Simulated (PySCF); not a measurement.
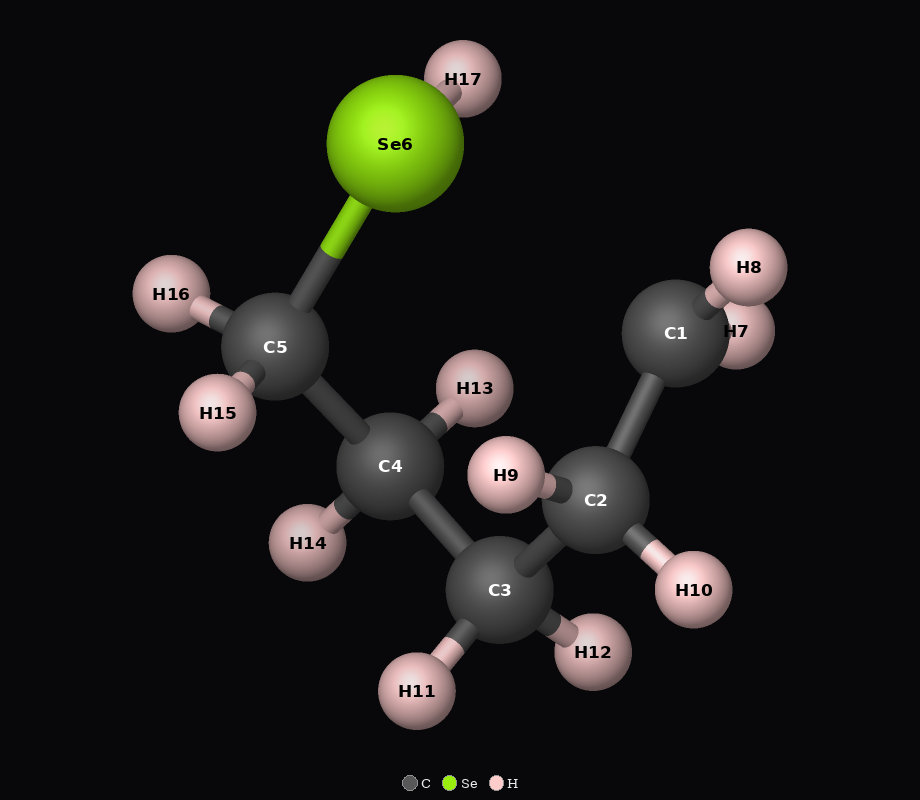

The species is neutral and a spin doublet. Computed geometry: GFN2-xTB optimisation. No frequency run is at hand to confirm it as a minimum. Level of theory: UKS B3LYP, def2-TZVP-core on Se, pcH-1 on C H, non-relativistic (PySCF 2.14.0).

Give the isotropic hyperfine couplings (Fermi-contact term alone) of C1, C2, C3, C4, C5, H7, H8, H9, H10, H11, H12, H13, H14, H15, H16, H17.

```tsv
atom	isotope	a_iso (MHz)
C1	13C	281.3
C2	13C	−25.3
C3	13C	7.1
C4	13C	1.7
C5	13C	0.8
H7	1H	−34.4
H8	1H	−42.9
H9	1H	31.2
H10	1H	87.2
H11	1H	−2.0
H12	1H	−0.7
H13	1H	−0.2
H14	1H	−1.1
H15	1H	0.9
H16	1H	5.8
H17	1H	9.1
```

The geometry is semi-empirical. Around Se such bond lengths and angles can be off by a tenth of an ångström or more and by several degrees, and values that hang on the shape move with them.

Timing: the PySCF run behind this (17 atoms in its input) needed 3.1 min (wall time) on one thread of Arm Neoverse V1, with a peak memory of 1.3 GiB. The host was shared with other jobs, which can slow a run.
